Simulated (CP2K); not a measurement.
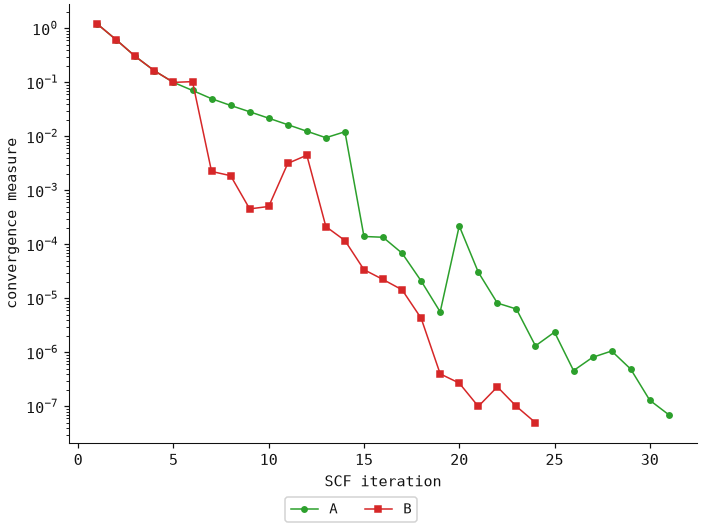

Two SCF runs that differ in one setting.
The run: C2H2OZn (SMILES C=[C]1[O][Zn]1), by CP2K 2026.2, RHF PM6.

A: eps_diis set to 0.01 (from 0.1)
B: usual settings

Q: How did each SCF end?

A: Run B converged in 24 iterations. Run A converged in 31 iterations. CP2K mixes the density linearly, with weight alpha, until the error falls below EPS_DIIS, and only then turns to DIIS. That happens at step 6 with the usual settings and at step 14 in the changed run. Both end at the same energy within 1 meV.

Time and hardware: two timed runs behind this (inputs of 6 atoms) took 0.28 s of wall time each, on one thread of Arm Neoverse V1. The hosts were shared with other jobs, which can slow a run.
